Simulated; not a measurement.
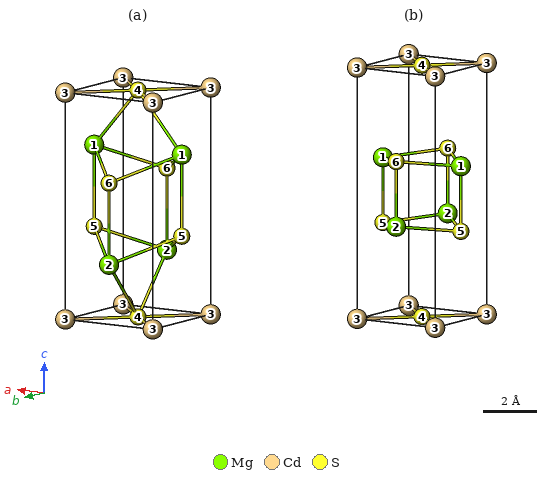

The structure of solid Mg2CdS3 (built on the Hf2CuSb3-115 type type) before (left) and after (right) a relaxation, at one scale.

Style: ball-and-stick. Shown: the cell of the calculation, from a free direction.

These are results of DFT, PBEsol, plane waves, PAW, not measurements. Settings: plane-wave cutoff 420 eV; k-point mesh 6 × 6 × 4; occupations fermi dirac; smearing width 0.03 eV; no spin polarisation; cell and atoms relaxed; force threshold 0.01 eV/Å; at most 120 steps.

> Describe what moved and what it gained.

The largest moves relative to the cell, 1.19 Å, are those of Mg1 and Mg2. Mg1 goes along −c. Largest moves by element: Mg 1.19 Å, S 0.20 Å. Cd stays in place. The drawn cell changes as follows: a = b 4.035 → 3.595 Å (−10.9 %), c 8.852 → 9.810 Å (+10.8 %); the volume changes by −12.0 %. Near-neighbour distances that change, for instance: Mg1–S4 3.079 → 4.175 Å, Mg1–S5 3.185 → 2.544 Å, Mg1–S6 3.028 → 2.556 Å, Cd3–S4 2.853 → 2.542 Å. Bond angles that change, for instance: S6–Mg1–S6 140.8° → 167.9°, Mg1–S6–Mg1 140.8° → 167.9°, Mg1–S6–Mg1 83.6° → 89.4°. The space group stays P-4m2 (No. 115). Over 9 accepted moves (10 points after the start) the energy falls by 680 meV per atom. The largest force component goes from 1.7 to 0.0022 eV/Å. Pressure: −10.70 GPa at the start and 0.02 GPa at the end. At 1 point the geometry stayed and the basis and grid were re-selected for the new cell (energy shift of less than 0.05 meV per atom at most each time).

The PBEsol relaxation behind this (6 atoms in its input) took 77 s on 2 threads of Intel Xeon Platinum 8259CL (Skylake/Cascade Lake), with a peak memory of 0.5 GiB. The command was `dft run input.yaml --threads 2 --pin off --max-ram 2211MiB --backend cpu --events-out ev --progress --plain --runs-dir out`. The host was shared, and the program was a development build.
